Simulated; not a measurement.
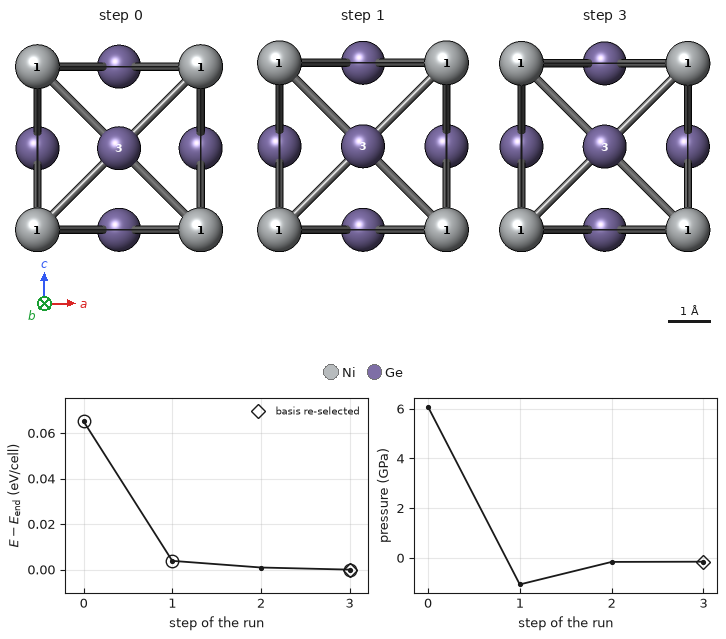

Frames of a relaxation of crystalline NiGe$_{3}$ (built on the Cu3Au (L1_2)_221 type) (coarse preliminary run), marked on the history of the run. Style: ball-and-stick. Shown: the cell of the calculation, along the b axis.

Case: Cu3Au (L1_2) type (Pm-3m, No. 221).

Computed with DFT PBE, scalar-relativistic, plane waves, PAW. (plane-wave cutoff 420 eV; k-point mesh 4 × 4 × 4; occupations gaussian; smearing width 0.1 eV; collinear spin; cell and atoms relaxed; force threshold 0.04 eV/Å; at most 70 steps)

### Describe the path.

The atoms keep their places relative to the cell (all moves are under 0.005 Å). The volume changes by +6.1 %, with a = b = c 3.948 → 4.027 Å (+2.0 %). Some distances before and after: Ge–Ni 2.791 → 2.847 Å. The space group stays Pm-3m (No. 221). After 2 accepted moves (3 points after the start) the energy has fallen by 65.1 meV per cell of the calculation. All forces vanish by symmetry, so only the cell relaxes. The pressure goes from 6.09 to −0.15 GPa. The SCF was repeated once at an unchanged geometry on a basis and grid sized afresh for the cell, which shifted the energy by 0.9 meV per cell of the calculation at most. The run took about 40 core-seconds on a shared host. Energy changes below include the shifts from bases selected anew. From step 0 to 1: volume +7.3 %, energy −61.3 meV per cell of the calculation. From step 1 to 3: volume −1.1 %, energy −3.9 meV per cell of the calculation.

```csv
step,"E − E(0), meV/atom","pressure, GPa","volume, Å³/atom",note
0,0.00,6.09,15.381,
1,-15.32,-1.07,16.502,
2,-16.05,-0.16,16.325,
3,-16.28,-0.15,16.325,"same geometry, new basis"
```

Limits of the set-up: the k-point mesh may be coarse for a cell with partly filled bands.
